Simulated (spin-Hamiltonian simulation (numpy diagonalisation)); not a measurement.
# Cd⁺: spin levels against field

Levels of a spin Hamiltonian for Cd⁺ (an ion with a single 5s electron) with the field along z. Spin S = 1/2; g = 1.9887; A(¹¹³Cd) = −14110 MHz.

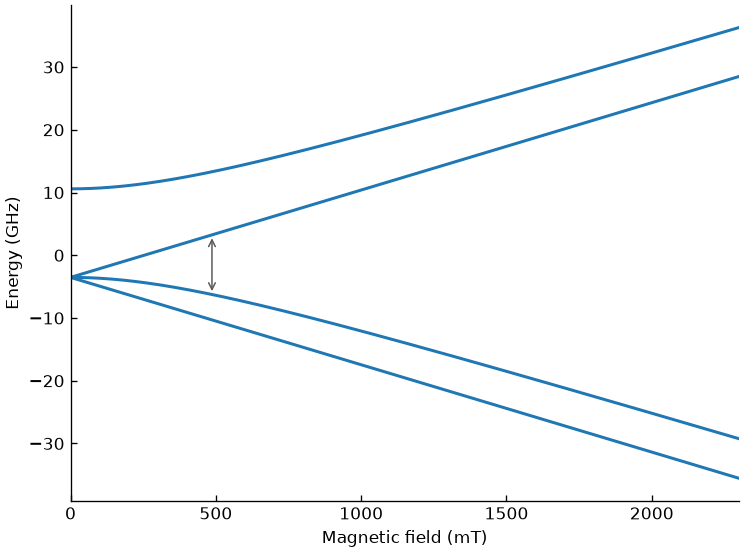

The diagram has 4 levels: 2S + 1 = 2 for the electron spin times 2I + 1 = 2 for the ¹¹³Cd nucleus. At zero field they fall into two groups, 14100 MHz apart. The splitting comes from the hyperfine coupling alone. The arrow marks the allowed transition at 9.5 GHz, at 486.7 mT. Towards strong fields the slopes approach ±g μ_B/2h = ±13.9 GHz/T. Within each bundle neighbouring levels end up about |A|/2 = 7060 MHz apart, with A the hyperfine coupling along z.

Values given without a source come from calculations.
